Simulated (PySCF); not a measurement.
## Electronic structure of C5H9BOSi (SMILES B/C(C#C)=C/CO[SiH3]) in real space

Input file:

```
{"job": {"kind": "nmr", "xc": "PBE0", "basis": "pcSseg-1"}, "charge": 0, "multiplicity": 1}
B     -2.696030     0.675635     0.882110
C     -1.514551    -0.018286     0.164781
C     -1.658873    -1.367154    -0.256169
C     -1.814005    -2.509428    -0.593944
C     -0.343640     0.614862    -0.063505
C      0.839274     0.013125    -0.745234
O      2.038733     0.647809    -0.420886
Si     2.819401     0.701412     0.999361
H     -2.582953     1.788973     1.218865
H     -3.686799     0.090887     1.086639
H     -1.952879    -3.507022    -0.887844
H     -0.212331     1.640758     0.249487
H      0.713884     0.113128    -1.834217
H      0.897362    -1.060310    -0.519334
H      2.023017     1.353199     2.044556
H      3.151303    -0.648077     1.467113
H      3.972087     1.482517     0.584871
```

Launched as:

```sh
OMP_NUM_THREADS=1 python probes_run.py task.json out
```

Geometry: GFN2-xTB.

Level of theory: PBE0/pcSseg-1, SCF density, gas phase, non-relativistic (PySCF 2.14.0).

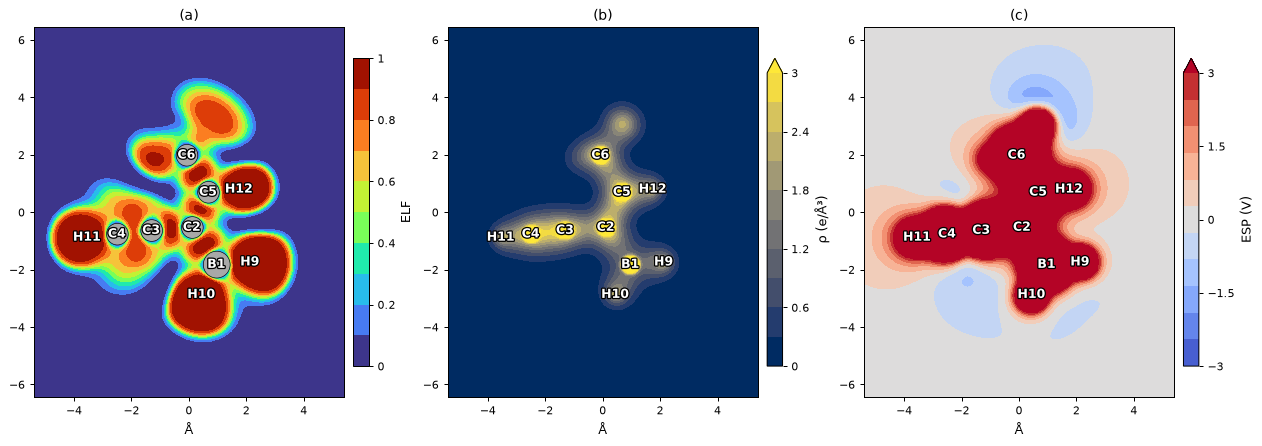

Figure 1. (a) electron localisation function; (b) electron density; (c) electrostatic potential on the plane of atoms C2, B1 and H10. Grey discs cover the atomic cores in the ELF map.

What does the map show?

Answer.
- The section cuts through B, C and H sites.
- C–C (1.20 Å): ρ at the midpoint is about 2.7 e/Å³; the ELF peaks at about 0.85 between the atoms; a short, multiple covalent bond.
- C–B (1.55 Å): the density is about 1.5 e/Å³ at the midpoint; the ELF peaks at about 1 between the atoms: localised, covalent bonding.
- C–H (1.05 Å): the density is about 2.2 e/Å³ at the midpoint; the ELF climbs to about 1 towards the hydrogen, as it does in any bond to H (an ordinary covalent bond to hydrogen).
- C–C (1.35 Å): ρ at the midpoint is about 2.2 e/Å³; the ELF peaks at about 0.95 between the atoms (localised, covalent bonding).
- B–H (1.17 Å): the density is about 1.3 e/Å³ at the midpoint; the ELF climbs to about 1 towards the hydrogen; a covalent bond by its length.
- The ELF also peaks beside O7, away from the bonds: lone-pair regions.
- In this plane, outside the dense part of the molecule, the potential is most negative (−1.5 V) near O7, which lies off the plane.

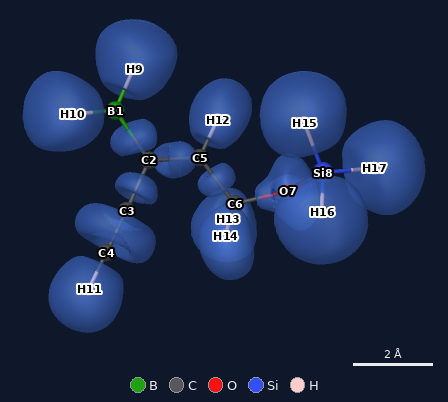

Figure 2. Isosurface of the electron localisation function at 0.75 (blue), seen across its widest extent. Core shells and regions of very low density are left out.

What do the ELF domains correspond to?

Answer. The surface consists of one region between bonded B–C atoms (shared pairs), four regions between bonded C–C atoms (shared pairs), nine regions around hydrogen nuclei and one region on O in which the atom's valence shell and bonds are merged.


 C–O (1.40 Å): the ELF peaks at about 0.90 between the atoms, as expected for a shared but strongly polarised pair.

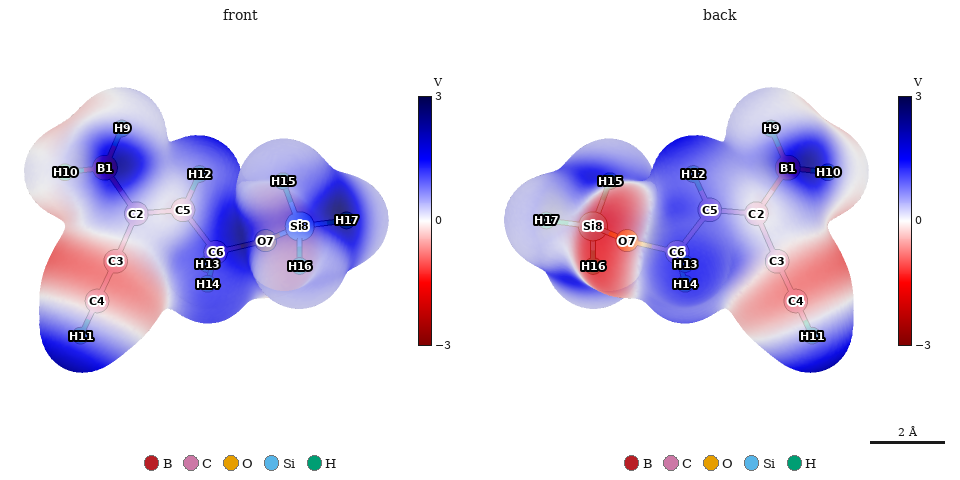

Figure 3. The molecular electrostatic potential painted on the density surface at 0.004 e/bohr³, seen from the front and from behind; red is negative and blue positive.

Which sites attract a positive test charge, and which a negative one?

Answer. A positive charge is drawn to the negative regions and a negative charge to the positive ones. The most negative region (about −1.3 V, or −30 kcal/mol for a unit charge) lies over O7, the most positive (about +2.5 V, or +58 kcal/mol for a unit charge) over Si8. O7 is a likely acceptor of a hydrogen bond.

Time and hardware: the PBE0/pcSseg-1 NMR shielding run behind this (17 atoms in its input) took 71 s of wall time on one thread of Arm Neoverse N1, with a peak memory of 0.76 GiB. The host was shared, so the time is rough.
